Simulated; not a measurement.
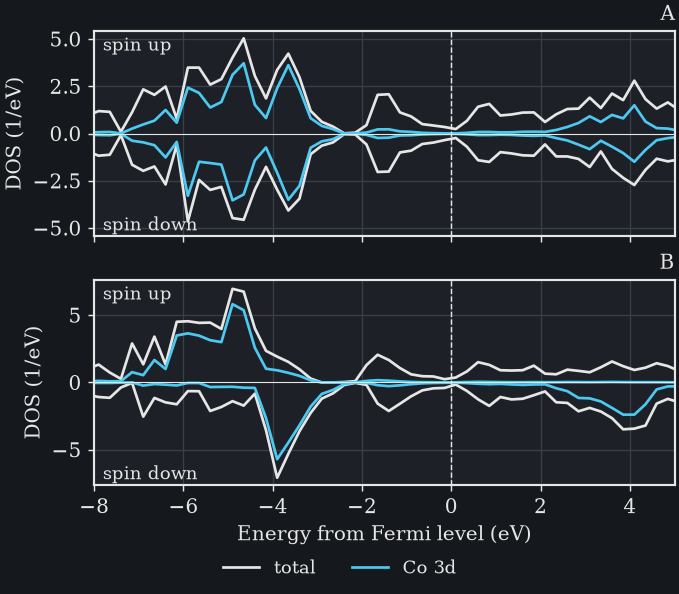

Spin-resolved densities of states of CoBiO, space group P1 (No. 1), 6 atoms in the cell, in two magnetic states on the same cell (spin down negative; each from its own Fermi level). Computed with an electronic-structure code: DFT with PBE, PAW plane waves, Ueff = 6.56 eV on Co d, spin-polarised, 5×5×3 k mesh, 420 eV cutoff, Gaussian smearing of 0.01 eV.

Which panel is which state: antiferromagnetic and ferromagnetic?

A is antiferromagnetic (net moment 0.0 μB, local moments 4.2 μB in all, metal); B is ferromagnetic (net moment 4.1 μB, local moments 4.1 μB in all, metal). Unequal spin channels mark a net moment; equal ones mean that moments cancel or are absent.

Which of these states is lowest in energy?

The two lowest lie within 1 meV an atom, the antiferromagnetic one lower, which is too close to call at this level.

The structure was built from a prototype or by substitution, so it need not be a known phase. The atoms aren't at rest in this cell (largest force 11.0 eV/Å), so the relaxed material can differ. Spin-orbit coupling is left out, which matters for Bi.

Cost: of two timed runs behind this (inputs of 6 atoms), the shorter needed 2.1 min of wall time and the longer 3.4 min, on one thread (processor not recorded). The program was a development build.
